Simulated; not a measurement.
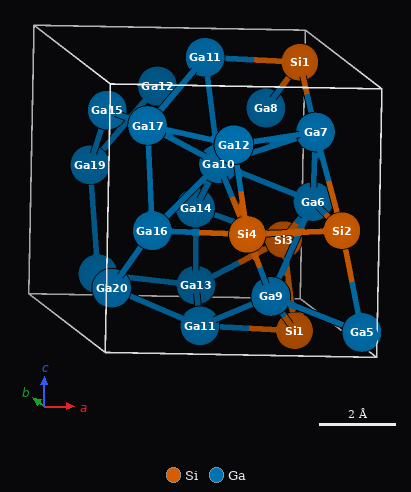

*The input geometry (ball-and-stick view of the cell of the calculation, set on other vectors, seen at an oblique angle; atoms are numbered from 1 in the order of the input).*

# Run report: Ga₄Si, geometry relaxation (part 1 of 3)

- system: Ga₄Si (P1, 20 atoms in the cell)
- method: DFT PBE, scalar-relativistic, plane waves, PAW

The structure was built on a prototype by a generator; it need not be a known phase. The run did not end well. It belongs to a series of runs on one base structure; here: elements placed on the bcc lattice at random, relaxed further on a centred mesh. Figures and captions count atoms from 1; the log counts them from 0 in places.

### Input file
```yaml
crystal:
  lattice:
    - [-4.7921782111, 5.112030221, -1.888454836]
    - [-5.1591013047, -2.3771716522, 4.7466490534]
    - [2.1159627634, 5.2470659864, 4.5147617251]
  atoms:
    - { symbol: Si, position: [0.5783487151, 0.0296779396, 0.1387750498] }
    - { symbol: Si, position: [0.0535727858, 0.541899314, 0.1217110378] }
    - { symbol: Si, position: [0.7371888897, 0.7248168205, 0.1404022215] }
    - { symbol: Si, position: [0.0633023678, 0.5644140791, 0.4670319546] }
    - { symbol: Ga, position: [0.0498517154, 0.9187762091, 0.04196218] }
    - { symbol: Ga, position: [0.4583607507, 0.5219102012, 0.1147562337] }
    - { symbol: Ga, position: [0.2499920369, 0.2184582946, 0.1696643545] }
    - { symbol: Ga, position: [0.8358593675, 0.2576975329, 0.187060529] }
    - { symbol: Ga, position: [0.2696984138, 0.8378701163, 0.3173785462] }
    - { symbol: Ga, position: [0.4221349718, 0.3797641823, 0.4758569161] }
    - { symbol: Ga, position: [0.5096932881, 0.0032685217, 0.5076854783] }
    - { symbol: Ga, position: [0.03277721, 0.2248811523, 0.5315994479] }
    - { symbol: Ga, position: [0.884161815, 0.9320662622, 0.4179309423] }
    - { symbol: Ga, position: [0.6931587518, 0.6034738246, 0.4797758578] }
    - { symbol: Ga, position: [0.6088631344, 0.2275339517, 0.8358647155] }
    - { symbol: Ga, position: [0.2190888095, 0.5902111656, 0.7727132476] }
    - { symbol: Ga, position: [0.2402637397, 0.203555296, 0.7918044128] }
    - { symbol: Ga, position: [0.7979588988, 0.8781529371, 0.8043442445] }
    - { symbol: Ga, position: [0.8549795354, 0.4850573135, 0.8254582586] }
    - { symbol: Ga, position: [0.4216110552, 0.8500240501, 0.86038496] }
  symmetry: { detect: false }
basis:
  ecutwfc: 420
kpoints:
  mp_grid: { grid: [3, 3, 3] }
hamiltonian:
  xc: pbe
scf:
  occupations: { method: gaussian, width: 0.1 }
  lower_state_search: "off"
output:
  forces: true
  stress: true
  eigenvalues: true
relax:
  adjacent_minimum: "off"
  f_tol: 0.04
  max_steps: 25
  cell: { stress_tol: 0.3 }
```

Launched with:
```bash
dft run input.yaml --threads 4 --pin off --max-ram 9216MiB --backend cpu --events-out ev --progress --plain --runs-dir out
```

### Output
```
Engine: dft, x86_64-unknown-linux-gnu
Pseudopotentials: kind: paw
Pseudopotential: Si, paw, valence charge 4, recommended cutoff 420 eV (normal), Si.paw
Pseudopotential: Ga, paw, valence charge 13, recommended cutoff 420 eV (normal), Ga.paw
Functional definition: PBE
  parameter kappa = 0.804
  parameter beta = 0.06672455060314922
  exchange = pbe_x(kappa = kappa, mu = beta*pi^2/3)
  correlation = pbe_c(beta = beta)
Crystal: 20 atoms, lattice volume = 382.821 Å³
Basis set: ecut = 420 eV, 7475 PW (Γ), exchange–correlation on 100×100×100 points (8 copies of the dense FFT grid, shifted against one another)
Bands: 135, of which v1, the nominal top of the filled ones, is band 112 counted from 1 (111 counted from 0)
Symmetry: 1 space group operations
k-points: 14 of 27 (time reversal used)
Non-local potential: Si, projectors of the file, l = 0: 2, l = 1: 2, l = 2: 2
Non-local potential: Ga, projectors of the file, l = 0: 2, l = 1: 2, l = 2: 3, l = 3: 1
PAW form: soft (Blöchl's): semilocal exchange-correlation on the pseudo side does not see the compensation charge
PAW one-centre angular grid: Si, 110 points (default); XC on 64 Gauss nodes
PAW one-centre angular grid: Ga, 590 points (default); XC on 64 Gauss nodes
Initial density: superposition of atomic densities (neutral atoms: chi_scale 0, normalization atom), corrected by the library's trained network
Initial wavefunctions: pseudopotential atomic-orbital guess
Functional: x = pbe(κ = 0.804, μ = 0.2195149727645171), c = pbe(β = 0.06672455060314922)
SCF iter   1: F=—  HF=-63068.075367 eV  |F-HF|=—  |Δ(HF+E_count)|=         —  Δρ=2.48e-3  dr2=7.96e-2  ethr=1.77e-3  ⟨swp⟩=5.9  Hψ=6870  notcnv=0  defer=12
preconditioner: auto → Kerker (q_TF=auto, 2.495 Å⁻¹)  [metal: Δε(μ)=0.043 eV  Ē_g=14.465 eV  σ=0.100 eV  W_gap=0.24  n_scr=94 (ndim 8)  ℏωp=28.4 eV  f_vac=0.002  D(μ)=9.68/eV (n_scr^D=70)]
SCF iter   2: F=—  HF=-63068.059354 eV  |F-HF|=—  |Δ(HF+E_count)|=   1.60e-2  Δρ=1.49e-3  dr2=2.85e-2  ethr=3.55e-5  ⟨swp⟩=2.0  Hψ=3746  notcnv=0  defer=15
SCF iter   3: F=—  HF=-63068.057964 eV  |F-HF|=—  |Δ(HF+E_count)|=   1.39e-3  Δρ=1.14e-3  dr2=6.99e-3  ethr=1.27e-5  ⟨swp⟩=2.0  Hψ=3258  notcnv=0  defer=15
SCF iter   4: F=—  HF=-63068.054196 eV  |F-HF|=—  |Δ(HF+E_count)|=   3.77e-3  Δρ=3.95e-4  dr2=8.22e-4  ethr=3.12e-6  ⟨swp⟩=2.0  Hψ=3259  notcnv=0  defer=15
SCF iter   5: F=—  HF=-63068.053858 eV  |F-HF|=—  |Δ(HF+E_count)|=   3.39e-4  Δρ=1.19e-4  dr2=9.59e-5  ethr=3.67e-7  ⟨swp⟩=2.0  Hψ=3260  notcnv=0  defer=15
SCF iter   6: F=—  HF=-63068.053831 eV  |F-HF|=—  |Δ(HF+E_count)|=   2.67e-5  Δρ=3.99e-5  dr2=1.18e-5  ethr=4.28e-8  ⟨swp⟩=2.0  Hψ=3258  notcnv=0  defer=15
SCF iter   7: F=—  HF=-63068.053833 eV  |F-HF|=—  |Δ(HF+E_count)|=   1.72e-6  Δρ=3.32e-5  dr2=4.22e-6  ethr=5.27e-9  ⟨swp⟩=2.0  Hψ=3259  notcnv=0  defer=15
SCF iter   8: F=—  HF=-63068.053830 eV  |F-HF|=—  |Δ(HF+E_count)|=   2.75e-6  Δρ=9.93e-6  dr2=6.87e-7  ethr=1.88e-9  ⟨swp⟩=2.0  Hψ=3258  notcnv=0  defer=15
SCF iter   9: F=-63068.053830 eV  HF=-63068.053830 eV  |F-HF|=1.19e-8  |Δ(HF+E_count)|=   4.99e-8  Δρ=2.97e-6  dr2=6.25e-8  ethr=4.46e-11  ⟨swp⟩=7.3  Hψ=8711  notcnv=0
SCF 1 converged in 9 iterations: F = -63068.053830 eV  dr2 = 6.25e-8
  greatest PAW one-centre occupation: 0.995 electrons in one spin orbital (limit 2), on the Ga atom at site 7 (counted from 0), in its partial waves of l = 2
relax step   1: F+E_penalty+E_count = -63068.05382980 eV  Δ(F+E_penalty+E_count) = +0.000e0 eV  max|allowed force component| = 3.516e-1 eV/Å  Δτ_max = 0.0000 Å  P = +0.189 GPa  Ω = 382.821 Å³  (9 SCF iters, dr2 threshold 1.00e-7 eV, accepted)
Crystal: 20 atoms, lattice volume = 381.268 Å³
Basis set: ecut = 420 eV, 7445 PW (Γ), exchange–correlation on 100×100×100 points (8 copies of the dense FFT grid, shifted against one another)
Initial density: handed on by an earlier stage of this run
Initial wavefunctions: those handed on with the density
iter 1 solved again at ethr=4.19e-5 eV; its pass at ethr=3.10e-3 eV (dr2=9.39e-2 eV) is discarded
SCF iter   1: F=—  HF=-63068.437521 eV  |F-HF|=—  |Δ(HF+E_count)|=         —  Δρ=5.68e-3  dr2=9.55e-2  ethr=4.19e-5  ⟨swp⟩=2.6  Hψ=10796  notcnv=0
preconditioner: auto → Kerker (q_TF=auto, 2.497 Å⁻¹)  [metal: Δε(μ)=0.068 eV  Ē_g=14.488 eV  σ=0.100 eV  W_gap=0.34  n_scr=94 (ndim 8)  ℏωp=28.5 eV  f_vac=0.001  D(μ)=7.60/eV (n_scr^D=40)]
SCF iter   2: F=—  HF=-63068.429655 eV  |F-HF|=—  |Δ(HF+E_count)|=   7.87e-3  Δρ=3.30e-3  dr2=4.31e-2  ethr=4.19e-5  ⟨swp⟩=1.0  Hψ=1890  notcnv=0
SCF iter   3: F=—  HF=-63068.424640 eV  |F-HF|=—  |Δ(HF+E_count)|=   5.02e-3  Δρ=5.88e-4  dr2=9.57e-4  ethr=1.93e-5  ⟨swp⟩=2.6  Hψ=2946  notcnv=0
SCF iter   4: F=—  HF=-63068.424747 eV  |F-HF|=—  |Δ(HF+E_count)|=   1.07e-4  Δρ=2.72e-4  dr2=2.76e-4  ethr=4.27e-7  ⟨swp⟩=2.0  Hψ=3462  notcnv=0
SCF iter   5: F=—  HF=-63068.424527 eV  |F-HF|=—  |Δ(HF+E_count)|=   2.20e-4  Δρ=9.28e-5  dr2=6.00e-5  ethr=1.23e-7  ⟨swp⟩=2.0  Hψ=3458  notcnv=0
SCF iter   6: F=—  HF=-63068.424520 eV  |F-HF|=—  |Δ(HF+E_count)|=   7.36e-6  Δρ=3.25e-5  dr2=8.43e-6  ethr=2.68e-8  ⟨swp⟩=2.0  Hψ=3209  notcnv=0
SCF iter   7: F=-63068.424519 eV  HF=-63068.424520 eV  |F-HF|=6.45e-7  |Δ(HF+E_count)|=   1.31e-7  Δρ=1.18e-5  dr2=7.63e-7  ethr=8.93e-10  ⟨swp⟩=8.9  Hψ=9296  notcnv=0
SCF 2 converged in 7 iterations: F = -63068.424519 eV  dr2 = 7.63e-7
relax step   2: F+E_penalty+E_count = -63068.42451890 eV  Δ(F+E_penalty+E_count) = -3.707e-1 eV  max|allowed force component| = 2.010e-1 eV/Å  Δτ_max = 0.1345 Å  P = +0.077 GPa  Ω = 381.268 Å³  energy of the carried Pulay correction = +4.118e-4 eV  (7 SCF iters, dr2 threshold 2.00e-6 eV, accepted)
[... from here on the SCF iterations and repeated set-up lines of each step are left out, up to the last step ...]
SCF 3 converged in 7 iterations: F = -63068.556903 eV  dr2 = 1.21e-6
relax step   3: F+E_penalty+E_count = -63068.55690341 eV  Δ(F+E_penalty+E_count) = -1.324e-1 eV  max|allowed force component| = 3.711e-1 eV/Å  Δτ_max = 0.1747 Å  P = +0.443 GPa  Ω = 379.058 Å³  energy of the carried Pulay correction = +1.001e-3 eV  (7 SCF iters, dr2 threshold 2.00e-6 eV, accepted)
SCF 4 converged in 8 iterations: F = -63068.671682 eV  dr2 = 4.85e-7
relax step   4: F+E_penalty+E_count = -63068.67168177 eV  Δ(F+E_penalty+E_count) = -1.148e-1 eV  max|allowed force component| = 1.859e-1 eV/Å  Δτ_max = 0.1961 Å  P = +0.023 GPa  Ω = 380.630 Å³  energy of the carried Pulay correction = +5.816e-4 eV  (8 SCF iters, dr2 threshold 2.00e-6 eV, accepted)
SCF 5 converged in 7 iterations: F = -63068.757120 eV  dr2 = 3.03e-7
relax step   5: F+E_penalty+E_count = -63068.75712013 eV  Δ(F+E_penalty+E_count) = -8.544e-2 eV  max|allowed force component| = 1.006e-1 eV/Å  Δτ_max = 0.0984 Å  P = -0.210 GPa  Ω = 380.630 Å³  energy of the carried Pulay correction = +5.816e-4 eV  (7 SCF iters, dr2 threshold 2.00e-6 eV, accepted)
SCF 6 converged in 8 iterations: F = -63068.840361 eV  dr2 = 2.36e-7
relax step   6: F+E_penalty+E_count = -63068.84036059 eV  Δ(F+E_penalty+E_count) = -8.324e-2 eV  max|allowed force component| = 9.761e-2 eV/Å  Δτ_max = 0.2000 Å  P = -0.087 GPa  Ω = 378.688 Å³  energy of the carried Pulay correction = +1.100e-3 eV  (8 SCF iters, dr2 threshold 6.32e-7 eV, accepted)
SCF 7 converged in 8 iterations: F = -63068.917563 eV  dr2 = 1.56e-7
relax step   7: F+E_penalty+E_count = -63068.91756326 eV  Δ(F+E_penalty+E_count) = -7.720e-2 eV  max|allowed force component| = 1.187e-1 eV/Å  Δτ_max = 0.1961 Å  P = +0.038 GPa  Ω = 377.334 Å³  energy of the carried Pulay correction = +1.463e-3 eV  (8 SCF iters, dr2 threshold 5.95e-7 eV, accepted)
SCF 8 converged in 8 iterations: F = -63068.941824 eV  dr2 = 3.17e-7
relax step   8: F+E_penalty+E_count = -63068.94182430 eV  Δ(F+E_penalty+E_count) = -2.426e-2 eV  max|allowed force component| = 1.521e-1 eV/Å  Δτ_max = 0.2000 Å  P = +0.051 GPa  Ω = 377.511 Å³  energy of the carried Pulay correction = +1.415e-3 eV  (8 SCF iters, dr2 threshold 8.81e-7 eV, accepted)
SCF 9 converged in 7 iterations: F = -63069.005456 eV  dr2 = 4.03e-7
relax step   9: F+E_penalty+E_count = -63069.00545583 eV  Δ(F+E_penalty+E_count) = -6.363e-2 eV  max|allowed force component| = 8.224e-2 eV/Å  Δτ_max = 0.0930 Å  P = -0.114 GPa  Ω = 377.965 Å³  energy of the carried Pulay correction = +1.294e-3 eV  (7 SCF iters, dr2 threshold 2.00e-6 eV, accepted)
SCF 10 converged in 8 iterations: F = -63069.034024 eV  dr2 = 2.98e-7
relax step  10: F+E_penalty+E_count = -63069.03402423 eV  Δ(F+E_penalty+E_count) = -2.857e-2 eV  max|allowed force component| = 1.014e-1 eV/Å  Δτ_max = 0.2000 Å  P = -0.159 GPa  Ω = 377.261 Å³  energy of the carried Pulay correction = +1.482e-3 eV  (8 SCF iters, dr2 threshold 4.23e-7 eV, accepted)
SCF 11 converged in 7 iterations: F = -63069.049611 eV  dr2 = 1.86e-7
relax step  11: F+E_penalty+E_count = -63069.04961119 eV  Δ(F+E_penalty+E_count) = -1.559e-2 eV  max|allowed force component| = 1.393e-1 eV/Å  Δτ_max = 0.0793 Å  P = +0.093 GPa  Ω = 375.419 Å³  energy of the carried Pulay correction = +1.978e-3 eV  (7 SCF iters, dr2 threshold 1.03e-6 eV, accepted)
SCF 12 converged in 7 iterations: F = -63069.078823 eV  dr2 = 1.89e-7
relax step  12: F+E_penalty+E_count = -63069.07882288 eV  Δ(F+E_penalty+E_count) = -2.921e-2 eV  max|allowed force component| = 1.430e-1 eV/Å  Δτ_max = 0.1273 Å  P = +0.029 GPa  Ω = 375.708 Å³  energy of the carried Pulay correction = +1.900e-3 eV  (7 SCF iters, dr2 threshold 1.21e-6 eV, accepted)
SCF 13 converged in 7 iterations: F = -63069.133935 eV  dr2 = 7.45e-7
relax step  13: F+E_penalty+E_count = -63069.13393491 eV  Δ(F+E_penalty+E_count) = -5.511e-2 eV  max|allowed force component| = 1.185e-1 eV/Å  Δτ_max = 0.2000 Å  P = +0.019 GPa  Ω = 375.379 Å³  energy of the carried Pulay correction = +1.989e-3 eV  (7 SCF iters, dr2 threshold 1.28e-6 eV, accepted)
SCF 14 converged in 8 iterations: F = -63069.200110 eV  dr2 = 4.92e-7
relax step  14: F+E_penalty+E_count = -63069.20011034 eV  Δ(F+E_penalty+E_count) = -6.618e-2 eV  max|allowed force component| = 1.536e-1 eV/Å  Δτ_max = 0.1960 Å  P = -0.099 GPa  Ω = 376.201 Å³  energy of the carried Pulay correction = +1.768e-3 eV  (8 SCF iters, dr2 threshold 8.78e-7 eV, accepted)
SCF 15 converged in 7 iterations: F = -63069.226513 eV  dr2 = 6.10e-7
relax step  15: F+E_penalty+E_count = -63069.22651342 eV  Δ(F+E_penalty+E_count) = -2.640e-2 eV  max|allowed force component| = 2.215e-1 eV/Å  Δτ_max = 0.1909 Å  P = -0.016 GPa  Ω = 375.832 Å³  energy of the carried Pulay correction = +1.867e-3 eV  (7 SCF iters, dr2 threshold 1.47e-6 eV, accepted)
SCF 16 converged in 8 iterations: F = -63069.292297 eV  dr2 = 5.55e-7
relax step  16: F+E_penalty+E_count = -63069.29229676 eV  Δ(F+E_penalty+E_count) = -6.578e-2 eV  max|allowed force component| = 1.089e-1 eV/Å  Δτ_max = 0.2000 Å  P = -0.184 GPa  Ω = 376.139 Å³  energy of the carried Pulay correction = +1.784e-3 eV  (8 SCF iters, dr2 threshold 2.00e-6 eV, accepted)
Crystal: 20 atoms, lattice volume = 375.363 Å³
Basis set: ecut = 420 eV, 7343 PW (Γ), exchange–correlation on 100×100×100 points (8 copies of the dense FFT grid, shifted against one another)
iter 1 solved again at ethr=3.50e-5 eV; its pass at ethr=3.10e-3 eV (dr2=7.84e-2 eV) is discarded
SCF iter   1: F=—  HF=-63069.303519 eV  |F-HF|=—  |Δ(HF+E_count)|=         —  Δρ=6.62e-3  dr2=7.74e-2  ethr=3.50e-5  ⟨swp⟩=2.4  Hψ=11249  notcnv=0
preconditioner: auto → Kerker (q_TF=auto, 2.503 Å⁻¹)  [metal: Δε(μ)=0.069 eV  Ē_g=14.524 eV  σ=0.100 eV  W_gap=0.37  n_scr=104 (ndim 8)  ℏωp=28.7 eV  f_vac=0.000  D(μ)=4.22/eV (n_scr^D=18)]
SCF iter   2: F=—  HF=-63069.299977 eV  |F-HF|=—  |Δ(HF+E_count)|=   3.54e-3  Δρ=3.84e-3  dr2=3.30e-2  ethr=3.46e-5  ⟨swp⟩=1.0  Hψ=1890  notcnv=0
SCF iter   3: F=—  HF=-63069.297629 eV  |F-HF|=—  |Δ(HF+E_count)|=   2.35e-3  Δρ=4.98e-4  dr2=5.73e-4  ethr=1.47e-5  ⟨swp⟩=2.0  Hψ=2323  notcnv=0
SCF iter   4: F=—  HF=-63069.297920 eV  |F-HF|=—  |Δ(HF+E_count)|=   2.91e-4  Δρ=2.57e-4  dr2=1.80e-4  ethr=2.56e-7  ⟨swp⟩=3.3  Hψ=4837  notcnv=0
SCF iter   5: F=—  HF=-63069.297816 eV  |F-HF|=—  |Δ(HF+E_count)|=   1.04e-4  Δρ=8.78e-5  dr2=3.25e-5  ethr=8.04e-8  ⟨swp⟩=3.0  Hψ=4702  notcnv=0
SCF iter   6: F=—  HF=-63069.297809 eV  |F-HF|=—  |Δ(HF+E_count)|=   7.18e-6  Δρ=2.26e-5  dr2=3.46e-6  ethr=1.45e-8  ⟨swp⟩=2.0  Hψ=3456  notcnv=0
SCF iter   7: F=-63069.297808 eV  HF=-63069.297809 eV  |F-HF|=4.65e-7  |Δ(HF+E_count)|=   3.46e-7  Δρ=1.09e-5  dr2=6.69e-7  ethr=3.31e-10  ⟨swp⟩=9.2  Hψ=11101  notcnv=0
SCF 17 converged in 7 iterations: F = -63069.297808 eV  dr2 = 6.69e-7
relax step  17: F+E_penalty+E_count = -63069.29780824 eV  Δ(F+E_penalty+E_count) = -5.511e-3 eV  max|allowed force component| = 1.155e-1 eV/Å  Δτ_max = 0.1644 Å  P = -0.019 GPa  Ω = 375.363 Å³  energy of the carried Pulay correction = +1.993e-3 eV  (7 SCF iters, dr2 threshold 7.42e-7 eV, accepted)
Crystal: 20 atoms, lattice volume = 374.630 Å³
Basis set: ecut = 420 eV, 7335 PW (Γ), exchange–correlation on 100×100×100 points (8 copies of the dense FFT grid, shifted against one another)
iter 1 solved again at ethr=1.07e-5 eV; its pass at ethr=3.10e-3 eV (dr2=2.39e-2 eV) is discarded
SCF iter   1: F=—  HF=-63069.321678 eV  |F-HF|=—  |Δ(HF+E_count)|=         —  Δρ=3.33e-3  dr2=2.30e-2  ethr=1.07e-5  ⟨swp⟩=2.4  Hψ=10793  notcnv=0
```

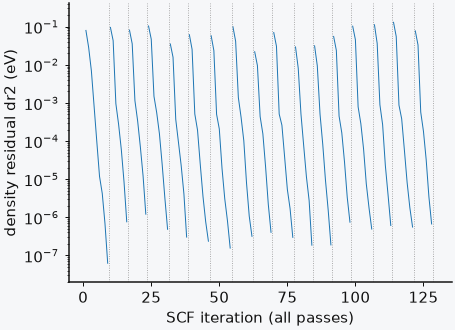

*Convergence of the self-consistent field: density residual dr2 against the SCF iteration. Dotted lines part the SCF passes that the log prints in full.*

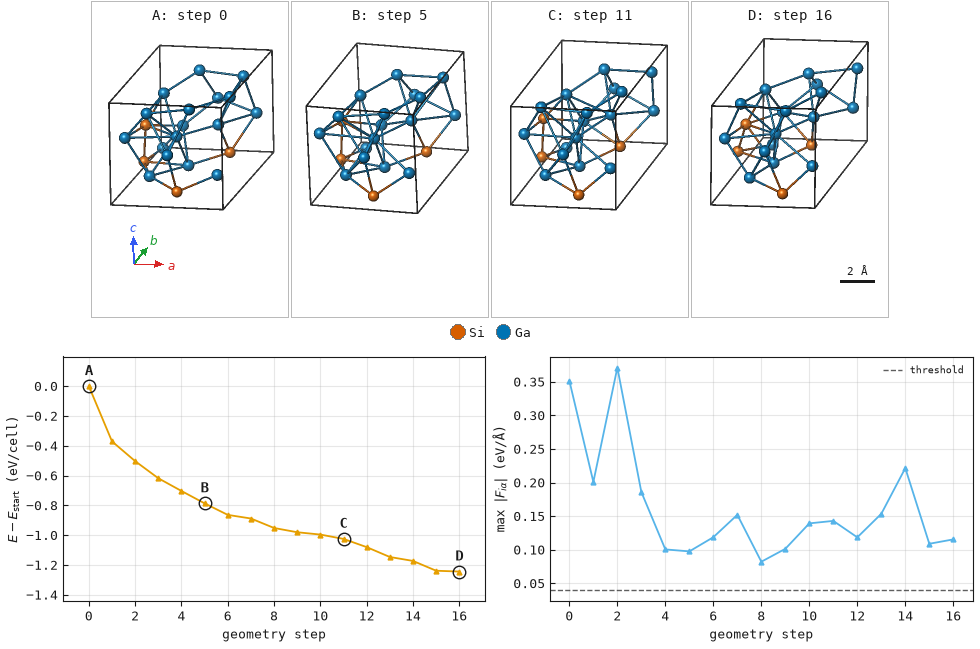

*Frames of the relaxation (ball-and-stick view of the cell of the calculation, seen at an oblique angle) above the curves, on which the letters mark them (the first geometry is step 0 here and step 1 in the log).*

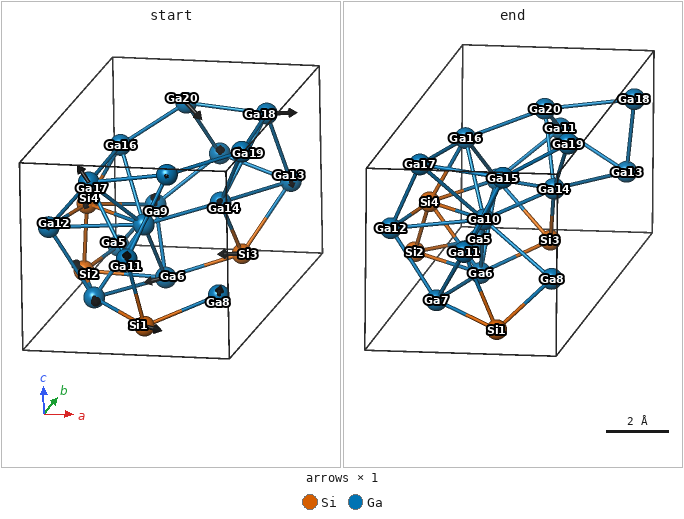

*Before (left) and after (right) the relaxation, at one scale (ball-and-stick view of the cell of the calculation, seen at an oblique angle). The black arrows give the displacements (without the part carried along by the change of the cell), at true length.*

The run was cut off at its time limit before the relaxation converged, so the last structure is only a point on the way. The atom that moves furthest relative to the cell is Ga18 (1.06 Å). By element the largest moves are Ga 1.06 Å, Si 0.90 Å. The drawn cell changes as follows: a 7.257 → 6.778 Å (−6.6 %), b 7.403 → 8.127 Å (+9.8 %), c 7.238 → 6.943 Å (−4.1 %), α 92.1° → 88.9°, β 81.1° → 79.1°, γ 86.1° → 88.1°; the volume changes by −1.9 %. Distances before and after: Si2–Ga7 2.764 → 4.507 Å, Ga5–Ga8 2.930 → 4.166 Å, Ga17–Ga20 2.943 → 4.145 Å, Si3–Ga5 2.780 → 3.897 Å. New bonds form: Ga12–Ga18 (3.65 → 2.76 Å), Ga14–Ga20 (3.50 → 2.66 Å), Si3–Ga20 (3.39 → 2.62 Å), Si3–Ga9 (3.47 → 2.65 Å). Bonds break: Si3–Ga18 (2.71 → 3.58 Å). Among the angles that change: Si1–Si3–Ga6 100.6° → 150.9°, Si1–Si3–Si2 145.5° → 99.1°, Si1–Ga11–Ga20 160.1° → 122.0°. The space group stays P1 (No. 1). After 16 geometry steps the energy has fallen by 1.244 eV per cell of the calculation. Largest force component: 0.35 eV/Å at the start, 0.12 eV/Å at the end. The pressure goes from 0.19 to −0.02 GPa. (Atoms are counted from 1 in the order of the input.)

```
preconditioner: auto → Kerker (q_TF=auto, 2.504 Å⁻¹)  [metal: Δε(μ)=0.056 eV  Ē_g=14.523 eV  σ=0.100 eV  W_gap=0.30  n_scr=106 (ndim 8)  ℏωp=28.7 eV  f_vac=0.000  D(μ)=4.26/eV (n_scr^D=20)]
Step cancelled. What follows is not a result of the run: it is the report of the last solve that finished, which converged after 7 SCF iterations.
Free energy (F): -63069.297808 eV
Harris-Foulkes:  -63069.297809 eV  (|F-HF|=4.65e-7)
Internal energy: -63069.276923 eV  (E = F + TS)
E sigma→0 (E₀):  -63069.287366 eV
Entropy (-TS):   -0.020885 eV (-1.044 meV/atom)
Fermi energy:    9.263978 eV
```

The PBE cell relaxation behind this (20 atoms in its input) was stopped at its time limit after 14 min of wall time on 4 threads of Intel Xeon at 2.5 GHz (Skylake/Cascade Lake), with a peak memory of 1.6 GiB. The host was shared, and the program was a development build.
